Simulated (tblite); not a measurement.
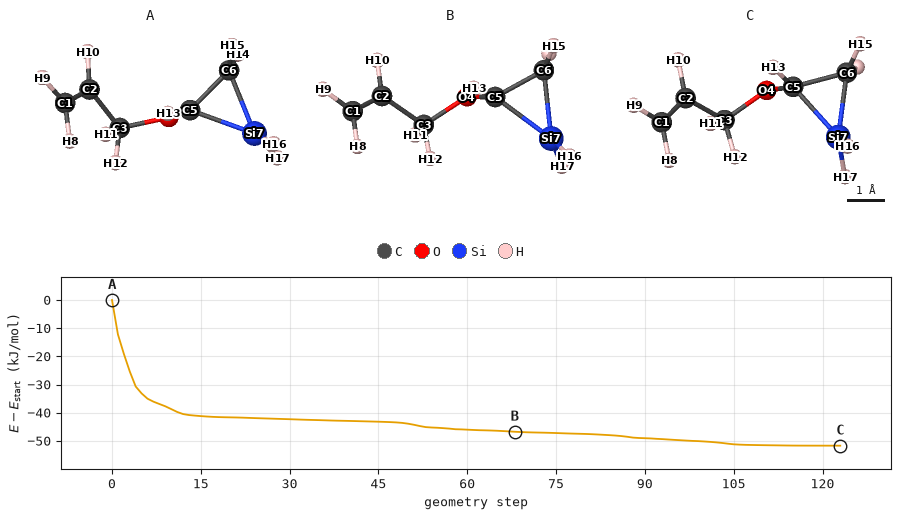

Frames of a relaxation of C5H10OSi, marked on the history of the run. A ball-and-stick model, seen from a free direction.

Method: GFN2-xTB geometry optimisation, gas phase (tblite). 

### Describe the path.

Over 123 geometry steps the energy falls by 51.7 kJ/mol. The atom that moves furthest after the best rigid fit is H13 (1.29 Å). Largest moves by element: H 1.29 Å, O 0.74 Å, C 0.65 Å, Si 0.49 Å. Near-neighbour distances that change, for instance: C3–O4 1.371 → 1.410 Å, C6–H14 1.112 → 1.081 Å, C1–C2 1.349 → 1.319 Å, Si7–H17 1.476 → 1.449 Å. Bond angles that change, for instance: C3–C2–H10 123.6° → 114.4°, C1–C2–C3 116.0° → 124.4°, O4–C5–H13 120.1° → 112.7°. Among other motions, torsion angles change about O4–C5 by about 60°. From step 0 to 68: H13 moves most (0.70 Å), energy −46.7 kJ/mol. From step 68 to 123: H16 moves most (0.76 Å), energy −4.95 kJ/mol.

Timing: the GFN2-xTB geometry optimisation behind this (17 atoms in its input) needed 1.3 s on one thread of Arm Neoverse N1, with a peak memory of 0.18 GiB. The host was shared, so the time is rough.
